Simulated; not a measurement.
# From PBEsol to G0W0: WSi2N4/WSi2N4 (MoSi2N4 type bilayer)

How far does one-shot GW move the PBEsol gap of WSi2N4/WSi2N4 (MoSi2N4 type bilayer)?

Main program and level: unnamed code; PBEsol, then G0W0 on it, plane waves, PAW.

**1. The structure**

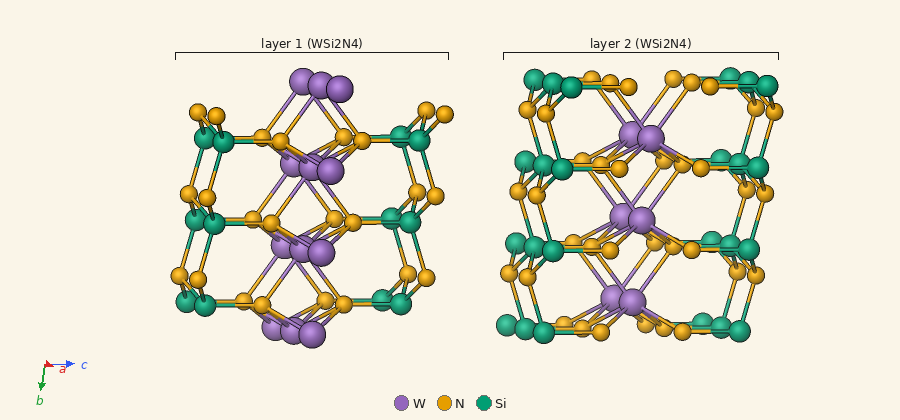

The starting structure, seen from the side, with the c axis across the page (tungsten purple, nitrogen orange, silicon teal). 2×3×1 cells are drawn. Bonds to atoms that aren't drawn are left out. Some periodic images of atoms are drawn too.

The cell holds 14 atoms: 2 W, 8 N and 4 Si. Cell: a = 2.910 Å, b = 2.910 Å, c = 61.400 Å, α = 90.0°, β = 90.0°, γ = 120.0°. It derives from N4Si2W1. Regions: layer 1 (WSi2N4), 7 atoms (1 W, 4 N and 2 Si); layer 2 (WSi2N4), 7 atoms (1 W, 4 N and 2 Si). Vacuum lies along c.

As a file:

```cif
data_structure
_symmetry_space_group_name_H-M 'P 1'
_symmetry_Int_Tables_number 1
_cell_length_a 2.9100
_cell_length_b 2.9100
_cell_length_c 61.4000
_cell_angle_alpha 90.000
_cell_angle_beta 90.000
_cell_angle_gamma 120.000
_cell_volume 450.28
loop_
_atom_site_label
_atom_site_type_symbol
_atom_site_fract_x
_atom_site_fract_y
_atom_site_fract_z
_atom_site_occupancy
W1 W 0.00000 0.00000 0.41775 1
N2 N 0.33333 0.66667 0.43811 1
N3 N 0.33333 0.66667 0.39739 1
Si4 Si 0.33333 0.66667 0.46661 1
Si5 Si 0.33333 0.66667 0.36889 1
N6 N 0.66667 0.33333 0.47476 1
N7 N 0.66667 0.33333 0.36075 1
W8 W 0.33333 0.66667 0.58225 1
N9 N 0.00000 0.00000 0.60261 1
N10 N 0.00000 0.00000 0.56189 1
Si11 Si 0.00000 0.00000 0.63111 1
Si12 Si 0.00000 0.00000 0.53339 1
N13 N 0.66667 0.33333 0.63925 1
N14 N 0.66667 0.33333 0.52524 1
```

The start is a generated structure, not a measured one. At the settings of the band run the largest force is still 0.09 eV/Å. Spin-orbit coupling is left out unless a step names it. The Coulomb interaction is cut off across the vacuum.

The logs state that the PAW files were generated under PBE.

**2. Relaxation**

The structure is relaxed first.

This step: DFT, PBEsol-D3(BJ), plane waves, PAW; PAW set soft_1.

input.yaml reads:

```yaml
crystal:
  lattice:
    - [2.91, 0.0, 0.0]
    - [-1.455, 2.520133925, 0.0]
    - [0.0, 0.0, 61.4]
  atoms:
    - { symbol: W, position: [0.0, 0.0, 0.417752443] }
    - { symbol: "N", position: [0.3333333333, 0.6666666667, 0.4381107492] }
    - { symbol: "N", position: [0.3333333333, 0.6666666667, 0.3973941368] }
    - { symbol: Si, position: [0.3333333333, 0.6666666667, 0.4666123779] }
    - { symbol: Si, position: [0.3333333333, 0.6666666667, 0.3688925081] }
    - { symbol: "N", position: [0.6666666667, 0.3333333333, 0.4747557003] }
    - { symbol: "N", position: [0.6666666667, 0.3333333333, 0.3607491857] }
    - { symbol: W, position: [0.3333333333, 0.6666666667, 0.582247557] }
    - { symbol: "N", position: [0.0, 0.0, 0.6026058632] }
    - { symbol: "N", position: [0.0, 0.0, 0.5618892508] }
    - { symbol: Si, position: [0.0, 0.0, 0.6311074919] }
    - { symbol: Si, position: [0.0, 0.0, 0.5333876221] }
    - { symbol: "N", position: [0.6666666667, 0.3333333333, 0.6392508143] }
    - { symbol: "N", position: [0.6666666667, 0.3333333333, 0.5252442997] }
  periodic: [true, true, false]
kpoints:
  mp_grid: { grid: [9, 9, 1] }
hamiltonian:
  xc: pbesol
  dispersion: d3bj
  pseudopotentials: { kind: paw, paw: { folder: soft_1 }, xc_functional: pbe }
scf:
  occupations: { method: fermi_dirac, width: 0.02 }
relax:
  f_tol: 0.01
  max_steps: 100
  cell: {}
```

Launch:

```console
$ dft run input.yaml --threads 3 --pin off --max-ram 92160MiB --backend cuda --events-out ev --progress --plain --runs-dir out --devices 1 --max-vram 13GiB
```

Numbers of over 12 decimals in the logs are rounded to 6 here.

The log of the run:

```text
GPUs: using 1 of 1 available (devices: 1).
Engine: dft, x86_64-unknown-linux-gnu
Pseudopotentials: kind: paw
Pseudopotential: W, paw, valence charge 14, recommended cutoff 420 eV (normal), soft_1/W.paw
Pseudopotential: N, paw, valence charge 5, recommended cutoff 420 eV (normal), soft_1/N.paw
Pseudopotential: Si, paw, valence charge 4, recommended cutoff 420 eV (normal), soft_1/Si.paw
Functional definition: PBEsol
  exchange = pbesol_x
  correlation = pbesol_c
device memory: the entry about to start is reckoned to put 4.8 GiB on a device that reports 32.7 GiB free (of which the cap on the GPU budget leaves the run 13.0 GiB)
GPU FFT provider: cuFFT
GPU libraries: cuBLAS 13.8.2, cuFFT 12.4.0, cuSOLVER 12.3.4
Crystal: 14 atoms, lattice volume = 450.282 Å³
Basis set: ecut = 420 eV, 8761 PW (Γ), exchange–correlation on 40×40×864 points (8 copies of the dense FFT grid, shifted against one another)
Bands: 56, of which v1, the nominal top of the filled ones, is band 42 counted from 1 (41 counted from 0)
Symmetry: 12 space group operations
Space group: P-3m1 (ITA 164), of the structure as read, at distance tolerance 7.7e-5 Å
k-points: 12 of 81
Non-local potential: W, projectors of the file, l = 0: 3, l = 1: 2, l = 2: 2, l = 3: 1
Non-local potential: N, projectors of the file, l = 0: 2, l = 1: 2, l = 2: 1
Non-local potential: Si, projectors of the file, l = 0: 2, l = 1: 2, l = 2: 1
PAW form: soft (Blöchl's): semilocal exchange-correlation on the pseudo side does not see the compensation charge
PAW frozen core: W, regenerated for the run's functional, and the local potential with it (the file was generated under x = pbe(κ = 0.804, μ = 0.219515), c = pbe(β = 0.066725))
PAW frozen core: N, regenerated for the run's functional, and the local potential with it (the file was generated under x = pbe(κ = 0.804, μ = 0.219515), c = pbe(β = 0.066725))
PAW frozen core: Si, regenerated for the run's functional, and the local potential with it (the file was generated under x = pbe(κ = 0.804, μ = 0.219515), c = pbe(β = 0.066725))
PAW one-centre angular grid: W, 590 points (default); XC on 64 Gauss nodes
PAW one-centre angular grid: N, 110 points (default); XC on 64 Gauss nodes
PAW one-centre angular grid: Si, 110 points (default); XC on 64 Gauss nodes
Initial density: superposition of atomic densities (neutral atoms: chi_scale 0, normalization atom)
Initial wavefunctions: pseudopotential atomic-orbital guess
GPU buffer pool allocated for 172800 grid points (all kernels)
GPU transforms: local potential and band sums: pruned to the plane-wave sphere, on 20×20×432
Functional: x = pbesol(κ = 0.804, μ = 0.123457), c = pbesol(β = 0.046)
SCF iter   1: F=—  HF=-26060.982622 eV  |F-HF|=—  |Δ(HF+E_count)|=         —  Δρ=9.74e-2  dr2=4.73e1  ethr=3.10e-3  ⟨swp⟩=13.2  Hψ=5296  notcnv=0  defer=21
preconditioner: auto → Resta (q_TF=auto, 2.062 Å⁻¹)  ε∞=2.1  [insulator: Δε(μ)=2.292 eV  Ē_g=13.540 eV  σ=0.020 eV  W_gap=1.00  n_scr=40 (ndim 8)  ℏωp=14.4 eV  f_vac=0.661  D(μ)=0.00/eV (n_scr^D=0)  ε∞_Penn≈2.1  vacuum switching on, ρ_ref=1.3e-2 e/Å³]
SCF iter   2: F=—  HF=-26048.926569 eV  |F-HF|=—  |Δ(HF+E_count)|=    1.21e1  Δρ=4.30e-2  dr2=9.12e0  ethr=3.10e-3  ⟨swp⟩=5.6  Hψ=2454  notcnv=0  defer=86
SCF iter   3: F=—  HF=-26047.414531 eV  |F-HF|=—  |Δ(HF+E_count)|=    1.51e0  Δρ=1.78e-2  dr2=1.09e0  ethr=3.10e-3  ⟨swp⟩=4.7  Hψ=1628  notcnv=0  defer=96
SCF iter   4: F=—  HF=-26047.219732 eV  |F-HF|=—  |Δ(HF+E_count)|=   1.95e-1  Δρ=7.74e-3  dr2=1.60e-1  ethr=1.30e-3  ⟨swp⟩=3.0  Hψ=1045  notcnv=0  defer=98
SCF iter   5: F=—  HF=-26047.214196 eV  |F-HF|=—  |Δ(HF+E_count)|=   5.54e-3  Δρ=1.21e-3  dr2=1.49e-2  ethr=1.91e-4  ⟨swp⟩=3.2  Hψ=1299  notcnv=0  defer=98
SCF iter   6: F=—  HF=-26047.213212 eV  |F-HF|=—  |Δ(HF+E_count)|=   9.84e-4  Δρ=4.39e-4  dr2=1.98e-3  ethr=1.78e-5  ⟨swp⟩=4.3  Hψ=1455  notcnv=0  defer=98
SCF iter   7: F=—  HF=-26047.213411 eV  |F-HF|=—  |Δ(HF+E_count)|=   1.99e-4  Δρ=3.32e-4  dr2=1.99e-3  ethr=2.36e-6  ⟨swp⟩=3.8  Hψ=1569  notcnv=0  defer=98
SCF iter   8: F=—  HF=-26047.213220 eV  |F-HF|=—  |Δ(HF+E_count)|=   1.91e-4  Δρ=1.79e-4  dr2=3.33e-4  ethr=2.36e-6  ⟨swp⟩=2.1  Hψ=696  notcnv=0  defer=98
SCF iter   9: F=—  HF=-26047.213017 eV  |F-HF|=—  |Δ(HF+E_count)|=   2.03e-4  Δρ=6.67e-5  dr2=3.05e-5  ethr=3.97e-7  ⟨swp⟩=3.1  Hψ=1196  notcnv=0  defer=98
SCF iter  10: F=—  HF=-26047.213331 eV  |F-HF|=—  |Δ(HF+E_count)|=   3.14e-4  Δρ=2.64e-5  dr2=5.93e-6  ethr=3.63e-8  ⟨swp⟩=3.5  Hψ=1391  notcnv=0  defer=98
SCF iter  11: F=—  HF=-26047.213331 eV  |F-HF|=—  |Δ(HF+E_count)|=   4.98e-7  Δρ=1.12e-5  dr2=8.48e-7  ethr=7.06e-9  ⟨swp⟩=3.4  Hψ=1188  notcnv=0  defer=98
SCF iter  12: F=-26047.213331 eV  HF=-26047.213331 eV  |F-HF|=7.73e-8  |Δ(HF+E_count)|=   6.66e-8  Δρ=3.30e-6  dr2=9.20e-8  ethr=1.19e-10  ⟨swp⟩=6.0  Hψ=4098  notcnv=0
SCF 1 converged in 12 iterations: F = -26047.213331 eV  dr2 = 9.20e-8
  greatest PAW one-centre occupation: 0.999 electrons in one spin orbital (limit 2), on the W atom at site 7 (counted from 0), in its partial waves of l = 0
[...]
relax step   5: F+E_penalty+E_count = -26047.31477296 eV  Δ(F+E_penalty+E_count) = -5.632e-5 eV  max|allowed force component| = 1.200e-2 eV/Å  Δτ_max = 0.0055 Å  P = -0.072 N/m  Ω = 441.844 Å³  energy of the carried Pulay correction = +5.011e-3 eV  fix = [c, alpha, beta]  reactions: c -0.000 N/m  (6 SCF iters, dr2 threshold 6.85e-8 eV, accepted)
relax step   6: F+E_penalty+E_count = -26047.31478610 eV  Δ(F+E_penalty+E_count) = -1.314e-5 eV  max|allowed force component| = 2.279e-3 eV/Å  Δτ_max = 0.0006 Å  P = -0.013 N/m  Ω = 441.835 Å³  energy of the carried Pulay correction = +5.017e-3 eV  fix = [c, alpha, beta]  reactions: c -0.000 N/m  (6 SCF iters, dr2 threshold 9.00e-9 eV, accepted)
relax step   7: F+E_penalty+E_count = -26047.31025897 eV  Δ(F+E_penalty+E_count) = +4.527e-3 eV  max|allowed force component| = 2.233e-3 eV/Å  Δτ_max = 0.0000 Å  P = -0.148 N/m  Ω = 441.835 Å³  fix = [c, alpha, beta]  reactions: c -0.000 N/m  stress off target by 1.48e-1 N/m on what of the cell is left free  SCF on the basis re-selected at this cell (its energy is not comparable with the rows above)  (7 SCF iters)
relax step   8: F+E_penalty+E_count = -26047.31031482 eV  Δ(F+E_penalty+E_count) = -5.585e-5 eV  max|allowed force component| = 5.224e-4 eV/Å  Δτ_max = 0.0005 Å  P = +0.002 N/m  Ω = 441.751 Å³  energy of the carried Pulay correction = +4.978e-5 eV  fix = [c, alpha, beta]  reactions: c +0.000 N/m  (6 SCF iters, dr2 threshold 7.42e-9 eV, accepted)
relax step   9: F+E_penalty+E_count = -26047.31027946 eV  Δ(F+E_penalty+E_count) = +3.536e-5 eV  max|allowed force component| = 5.136e-4 eV/Å  Δτ_max = 0.0000 Å  P = +0.001 N/m  Ω = 441.751 Å³  fix = [c, alpha, beta]  reactions: c +0.000 N/m  stress off target by 8.90e-4 N/m on what of the cell is left free  SCF on the basis re-selected at this cell (its energy is not comparable with the rows above)  (7 SCF iters)
basis re-selected at this cell: Δ(F+E_penalty+E_count) = +3.536e-5 eV, ΔP = -0.001 N/m vs the last step (what re-selecting the basis moved, of the pressure what is left beyond the Pulay correction that the steps carried, after the strain that the cell walked since its last selection, with what the two solves' SCF thresholds leave and, on support functions, any second-order correction that the steps lacked; it is no m [...]
SCF converged after 7 iterations
Free energy (F): -26047.310279 eV
Harris-Foulkes:  -26047.310279 eV  (|F-HF|=1.09e-10)
Internal energy: -26047.310279 eV  (E = F + TS)
E sigma→0 (E₀):  -26047.310279 eV
Fermi energy:    -4.126989 eV
--- Per-component energies (eV) ---
  E_band       = -1730.942241
  E_kinetic    = 2076.783330
  E_local      = -796265.164781  (includes V_loc(G=0)·N_el)
  E_nonlocal   = 320.515666
  E_hartree    = 396952.508580
  E_xc         = -1237.734724
  E_vxc        = -1267.845493  (∫ρ·V_xc dr)
  E_paw        = -19881.959184  (= ΣΔE_a)
  E_vpaw       = -500.255773  (= ΣTr[D̂ρ^β])
  E_aug_tail   = 0.007239  (compensation charges beyond the density's cutoff)
  E_ewald      = 391990.142295
  E_disp       = -3.203450  (pairwise vdW)
  E_core_change = 0.794749  (= ΣΔE_core)
  E_smearing   = -0.000000  (= −TS)
  E_closure    = 0.000000  (closes the sum)
  Σ components = -26047.310279   (vs F -26047.310279, Δ=0.00e0)
--- Forces (eV/Å), atoms counted from 1 ---
  atom   1  W      0.00000000     0.00000000    -0.00014780
  atom   2  N      0.00000000    -0.00000000     0.00051361
  atom   3  N     -0.00000000    -0.00000000    -0.00049786
  atom   4  Si     0.00000000    -0.00000000    -0.00000327
  atom   5  Si     0.00000000    -0.00000000     0.00010351
  atom   6  N      0.00000000     0.00000000    -0.00020195
  atom   7  N      0.00000000     0.00000000    -0.00004166
  atom   8  W      0.00000000    -0.00000000     0.00014780
  atom   9  N      0.00000000     0.00000000     0.00049786
  atom  10  N     -0.00000000     0.00000000    -0.00051361
  atom  11  Si    -0.00000000     0.00000000    -0.00010351
  atom  12  Si     0.00000000     0.00000000     0.00000327
  atom  13  N     -0.00000000    -0.00000000     0.00004166
  atom  14  N     -0.00000000    -0.00000000     0.00020195
  max |Σ_I F_I| component: 1.85e-17 eV/Å
--- 2D stress c σ (N/m, compression-positive) ---
        0.000890       0.000000      -0.000000
        0.000000       0.000890      -0.000000
       -0.000000      -0.000000       0.000000
  P = ½ c Tr σ = 0.0009 N/m
--- Band table (eV; the first three rows and the last of 12) ---
  k-point 0: bands = [... 38 lower, -8.0369, -7.6760, -5.2123, -5.1405, -2.2193, -2.2193, -2.2192, -2.2192, ... 10 higher]
  k-point 1: bands = [... 38 lower, -7.7731, -7.5677, -5.4900, -5.4602, -2.4611, -2.3780, -2.2164, -2.2160, ... 10 higher]
  k-point 2: bands = [... 38 lower, -7.9015, -7.6515, -6.3020, -6.2920, -2.2886, -2.2093, -2.1173, -2.1165, ... 10 higher]
  k-point 11: bands = [... 38 lower, -7.8305, -7.6054, -5.5412, -5.5130, -3.0863, -3.0863, -0.4146, -0.4146, ... 10 higher]
  ° read free of the cell's end (the report's vacuum.weakly_bound_levels)
--- Relaxed structure (7 steps of the walk, 7 accepted, 2 SCFs on fresh bases) ---
  F+E_penalty+E_count = -26047.31027946 eV   max|allowed force component| = 5.136e-4 eV/Å   (the final SCF, on the basis selected at the relaxed cell)
  cell:  # Å, volume = 441.7514 Å³
    - [2.882302, 0.0, 0]
    - [-1.441151, 2.496147, 0]
    - [0, 0, 61.4]
  atoms:
    - { symbol: W, position: [-2.9077269692544384e-17, -3.870675509668429e-18, 0.416825] }
    - { symbol: N, position: [0.333333, 0.666667, 0.437052] }
    - { symbol: N, position: [0.333333, 0.666667, 0.396583] }
    - { symbol: Si, position: [0.333333, 0.666667, 0.465290] }
    - { symbol: Si, position: [0.333333, 0.666667, 0.368325] }
    - { symbol: N, position: [0.666667, 0.333333, 0.473505] }
    - { symbol: N, position: [0.666667, 0.333333, 0.360049] }
    - { symbol: W, position: [0.333333, 0.666667, 0.583175] }
    - { symbol: N, position: [-2.907726969254442e-17, -3.870675509668631e-18, 0.603417] }
    - { symbol: N, position: [-2.9077269692544477e-17, -3.8706755096686e-18, 0.562948] }
    - { symbol: Si, position: [-2.907726969254445e-17, -3.870675509668609e-18, 0.631675] }
    - { symbol: Si, position: [-2.9077269692544446e-17, -3.870675509668593e-18, 0.534710] }
    - { symbol: N, position: [0.666667, 0.333333, 0.639951] }
    - { symbol: N, position: [0.666667, 0.333333, 0.526495] }
```

The job ended after 33 s (1 × NVIDIA H100 80GB HBM3 (shared by 6 runs) with 3 threads of AMD EPYC 7R13 (Zen 3), shared host; peak memory 1.1 GiB; 72 s of CPU time).

Step by step:

| step | energy less that of the first step (eV) | largest force component (eV/Å) | volume (Å³) |
| --- | --- | --- | --- |
| 1 | 0.0000 | 0.3254 | 450.28 |
| 2 | -0.0844 | 0.3492 | 444.01 |
| 3 | -0.1001 | 0.0744 | 441.35 |
| 4 | -0.1014 | 0.0331 | 441.71 |
| 5 | -0.1014 | 0.0120 | 441.84 |
| 6 | -0.1015 | 0.0023 | 441.83 |
| 7* | -0.0969 | 0.0022 | 441.83 |
| 8 | -0.0970 | 0.0005 | 441.75 |
| 9* | -0.0969 | 0.0005 | 441.75 |

Relaxation steps marked * repeat the geometry before them on a plane-wave basis chosen anew for their cell, so energy and pressure can jump there.

The run keeps the 12 symmetry operations that it works with, so distortions that break them were not tested.

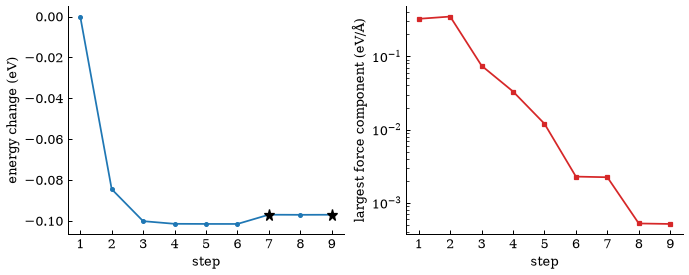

Energy and largest force along the relaxation. Stars mark steps on a basis chosen anew.

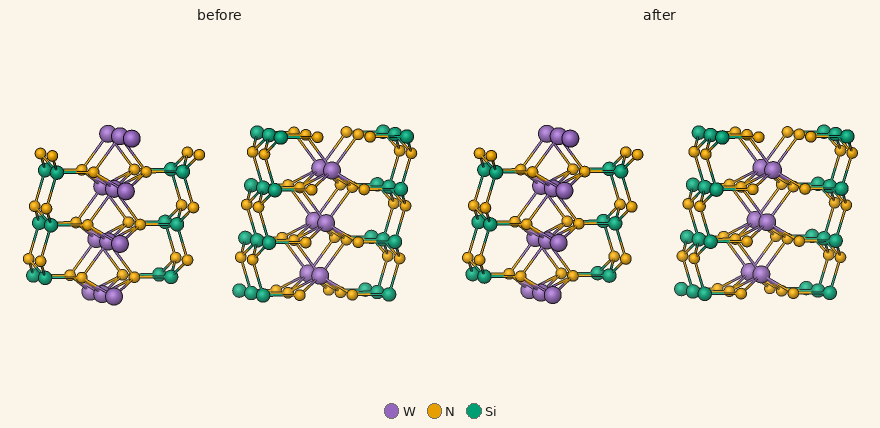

The structure before and after the relaxation, drawn at the same scale. Bonds to atoms that aren't drawn are left out.

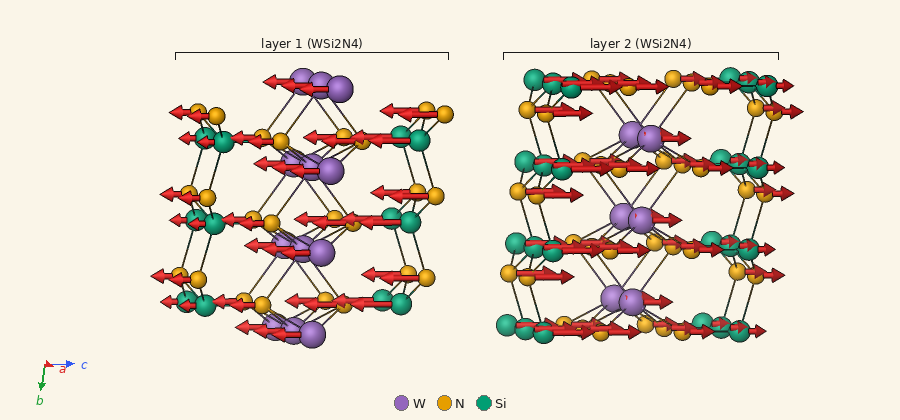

Displacements in the relaxation, exaggerated, measured against the changing cell; the longest in the cell stands for 0.08 Å. Bonds to atoms that aren't drawn are left out. 2×3×1 cells are drawn. Some periodic images of atoms are drawn too.

| cell as run | before | after | change |
| --- | --- | --- | --- |
| a (Å) | 2.910 | 2.882 | -1.0 % |
| b (Å) | 2.910 | 2.882 | -1.0 % |

The atoms that moved most (Å, along periodic axes as changes of fractional coordinates times the final cell, across vacuum about the mean position):

| atom | dx | dy | dz | length |
| --- | --- | --- | --- | --- |
| Si4 | 0.000 | 0.000 | -0.081 | 0.081 |
| Si12 | 0.000 | 0.000 | 0.081 | 0.081 |
| N6 | 0.000 | 0.000 | -0.077 | 0.077 |
| N14 | 0.000 | 0.000 | 0.077 | 0.077 |
| N10 | 0.000 | 0.000 | 0.065 | 0.065 |
| N2 | 0.000 | 0.000 | -0.065 | 0.065 |
| W1 | 0.000 | 0.000 | -0.057 | 0.057 |
| W8 | 0.000 | 0.000 | 0.057 | 0.057 |

The relaxed structure:

```xyz
14
Lattice="2.8823 0.0000 0.0000 -1.4412 2.4961 0.0000 0.0000 0.0000 61.4000" Properties=species:S:1:pos:R:3
W     0.0000    0.0000   25.5930
N     0.0000    1.6641   26.8350
N     0.0000    1.6641   24.3502
Si    0.0000    1.6641   28.5688
Si    0.0000    1.6641   22.6152
N     1.4412    0.8320   29.0732
N     1.4412    0.8320   22.1070
W     0.0000    1.6641   35.8070
N     0.0000    0.0000   37.0498
N     0.0000    0.0000   34.5650
Si    0.0000    0.0000   38.7848
Si    0.0000    0.0000   32.8312
N     1.4412    0.8320   39.2930
N     1.4412    0.8320   32.3268
```

The program's warnings for this run: band table not solved further.

(Continued in part 2 of 3.)

[Paths, hosts, dates, memory and timing lines, banners, echoed tables and standing remarks are left out of the program output.]

[Logs are printed without paths, hosts, clocks, repeated set-up lines and the standing remarks that a program may print on its own settings, such as how far it seeks lower states.]

[Runs of the session that timed out or met a known fault of the program may be left out.]

[Cells called generated may have been cut or substituted from an entry of the Crystallography Open Database or the Materials Project.]

[Hosts, paths, dates, database ids (printed as entryN), source tags and the programs' standing remarks are cut or masked in the printed files.]
